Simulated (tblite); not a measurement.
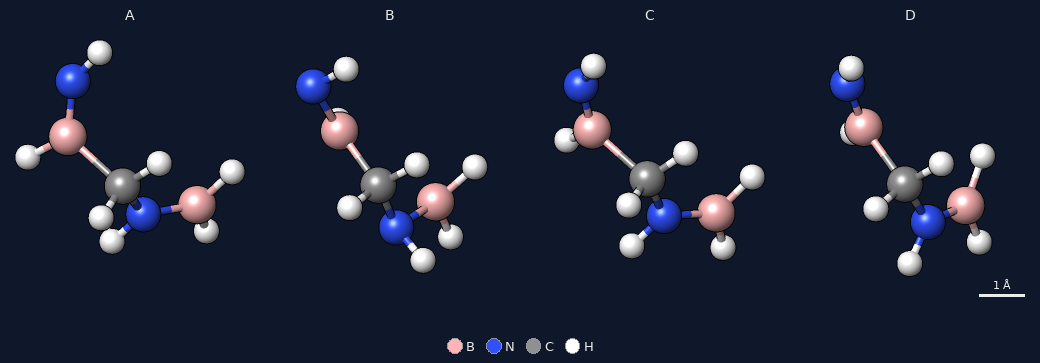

4 geometries from one relaxation of CH7B2N2 (multiplicity 2), in shuffled order. Style: ball-and-stick. Shown from a free direction.

Method: GFN2-xTB geometry optimisation, gas phase in tblite. 

### Order the frames from highest to lowest energy.

B, D, C, A. They are steps 0, 25, 85, 121, at +252.1 kJ/mol, +12.6 kJ/mol, +2.06 kJ/mol relative to the last. The energy falls by 252.1 kJ/mol in 121 geometry steps. The largest move after the best rigid fit is that of an H atom, 1.62 Å. By element the largest moves are H 1.62 Å, N 0.58 Å, B 0.58 Å, C 0.11 Å. Among the contacts that change: B–N 1.537 → 1.303 Å, B–N 1.521 → 1.387 Å, B–C 1.603 → 1.692 Å, H–N 1.061 → 1.011 Å. Bond angles that change, for instance: B–N–H 111.7° → 143.1°, B–N–H 105.5° → 120.0°, B–N–C 114.6° → 127.6°. Among other motions, groups turn about B–C by about 65°, B–N by about 60°. The run took 0.42 s on 1 thread of Intel(R) Xeon(R) Platinum 8488C (shared host).
